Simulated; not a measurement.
# Infrared spectrum of ZrPbO₃ from first principles

ZrPbO₃ in the trigonal space group R3c, a = 5.843 Å and c = 14.429 Å. The modes were computed with PBEsol by finite displacements in a 1 × 1 × 1 supercell (a plane-wave cutoff of 420 eV and 6 × 6 × 6 k-points in the supercell), at the computed lattice constants. Each line is drawn with a width of 10 cm⁻¹, chosen for the plot; the lines are those of transverse modes, and the longitudinal ones of polar modes lie higher.

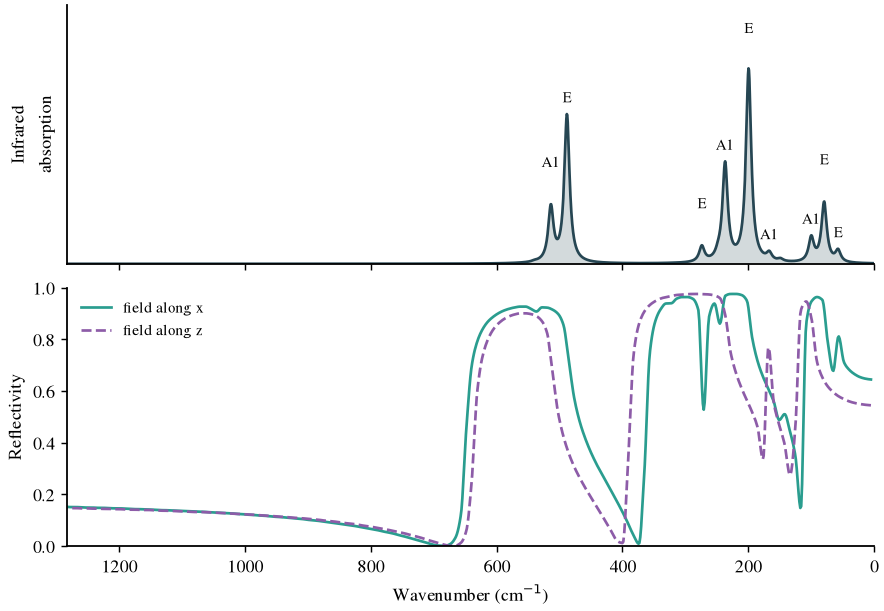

## Exercises

1. At which wavenumber is the strongest infrared line?
2. How many lines does the infrared spectrum show, counting those above 3 % of the strongest?

## Answers

1. 199.4 cm⁻¹.
2. Nine, although there are 27 optical modes at the zone centre.

With the field along x more than 80 % of the light is reflected from about 55 to 55 cm⁻¹, from about 75 to 110 cm⁻¹, from about 195 to 265 cm⁻¹, from about 275 to 355 cm⁻¹ and from about 490 to 630 cm⁻¹: reststrahlen bands. The reflectivity treats each mode as an oscillator whose damping is assumed to be 2 % of its frequency.

This is a hypothetical crystal: its structure was drawn up for calculations, not measured.

Measured cost: 2.7 min on 8 threads of Arm Neoverse V2, shared host (DFPT phonons, PBEsol, ZrPbO3, 10 atoms, k-mesh 6×6×6, cutoff 420 eV).
